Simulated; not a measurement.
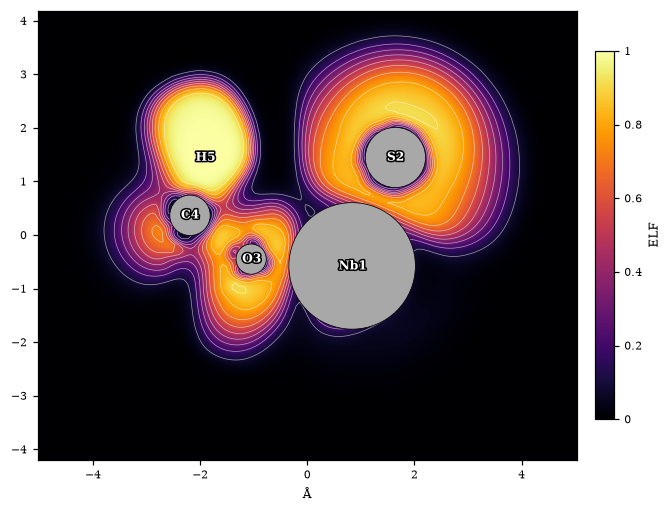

*C₃H₉NbO₃S (NbS(OMe)3). ELF on the plane of atoms O3, C4 and H5. Grey discs cover the atomic cores.*

Geometry: PBE-D4/def2-SVP; core potentials replace the inner electrons of Nb; not at a stationary point (largest force 0.7 eV/Å).

All numbers below come from RKS PBE0-D4/def2-TZVP.

```yaml
atoms:
  - { symbol: Nb, position_ang: [-0.0010, -0.0009, 0.1016] }
  - { symbol: S, position_ang: [-0.0237, -0.0084, 2.2811] }
  - { symbol: O, position_ang: [1.6672, -0.6818, -0.4653] }
  - { symbol: C, position_ang: [2.9234, -1.2046, -0.1184] }
  - { symbol: H, position_ang: [3.0481, -1.2413, 0.9868] }
  - { symbol: H, position_ang: [3.7322, -0.5733, -0.5473] }
  - { symbol: H, position_ang: [3.0350, -2.2342, -0.5234] }
  - { symbol: O, position_ang: [-0.2346, 1.7823, -0.4762] }
  - { symbol: C, position_ang: [-0.4152, 3.1327, -0.1368] }
  - { symbol: H, position_ang: [-0.4634, 3.2627, 0.9674] }
  - { symbol: H, position_ang: [-1.3593, 3.5163, -0.5820] }
  - { symbol: H, position_ang: [0.4271, 3.7428, -0.5304] }
  - { symbol: O, position_ang: [-1.4176, -1.0967, -0.4988] }
  - { symbol: C, position_ang: [-2.5037, -1.9264, -0.1772] }
  - { symbol: H, position_ang: [-2.6134, -2.0292, 0.9255] }
  - { symbol: H, position_ang: [-2.3560, -2.9374, -0.6161] }
  - { symbol: H, position_ang: [-3.4452, -1.5027, -0.5904] }
```

**Interpret the plot.**

The plane passes through Nb, S, O, C and H nuclei. C–O (1.40 Å): the ELF peaks at about 0.85 between the atoms; a polar covalent bond. Nb–O (1.89 Å): the ELF peaks at about 0.80 in the valence shell of O, 0.5 Å from its nucleus, and drops to about 0.25 between the two atoms. Nb–S (2.18 Å): the ELF peaks at about 0.80 in the valence shell of S, 0.8 Å from its nucleus, and is about 0.45 at the midpoint. C–H (1.11 Å): the ELF climbs to about 1 towards the hydrogen, as it does in any bond to H: a covalent bond by its length.

Time and hardware: the PBE0-D4/def2-TZVP single point behind this (17 atoms in its input) took 7 s (wall time) on one NVIDIA H100 GPU, with 2 threads of AMD EPYC 7R13. Launch command: `dft run in.yaml --threads 2 --pin off --events-out ev --progress --plain --max-ram 32768MiB --backend cuda --devices 0, --max-vram 18GiB`. The host and GPU were shared, and the program was a development build.
